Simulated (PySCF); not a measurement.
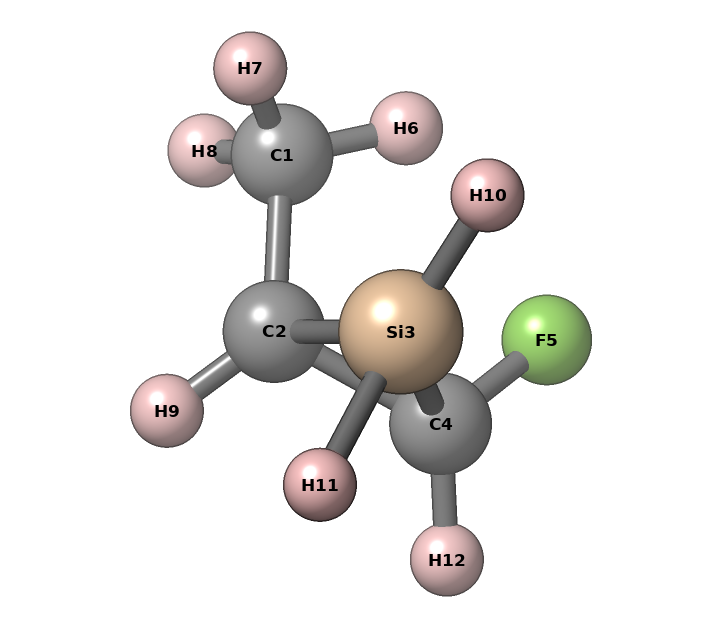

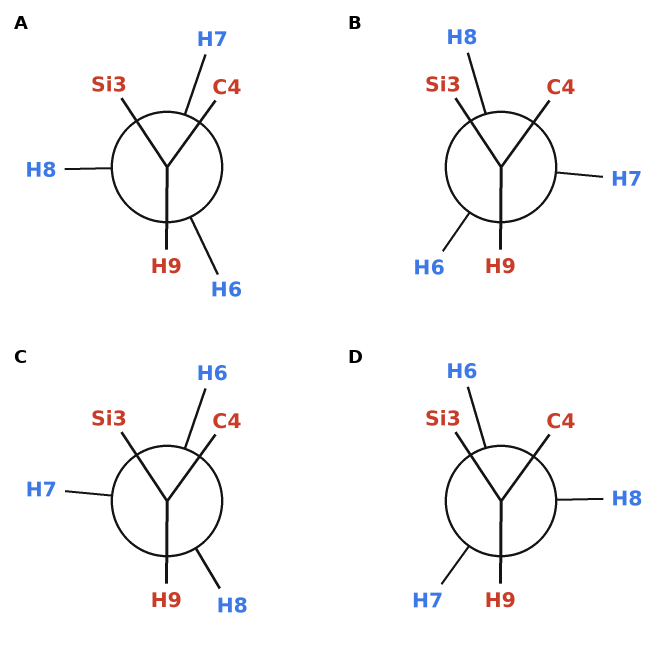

Depth is shown by fading: the farther an atom, the more it takes the colour of the background. Bonds that would overlap in a projection are set slightly apart. Geometry: a frame of a GFN2-xTB molecular-dynamics simulation, not a minimum.

### Which Newman projection shows the view along C2–C1, with C2 in front?

C. The torsion angle Si3–C2–C1–H6 is 68°, synclinal (gauche).

The PBE0/pcSseg-1 NMR shielding run behind this (12 atoms in its input) took 21 s of wall time on one thread (processor not recorded).
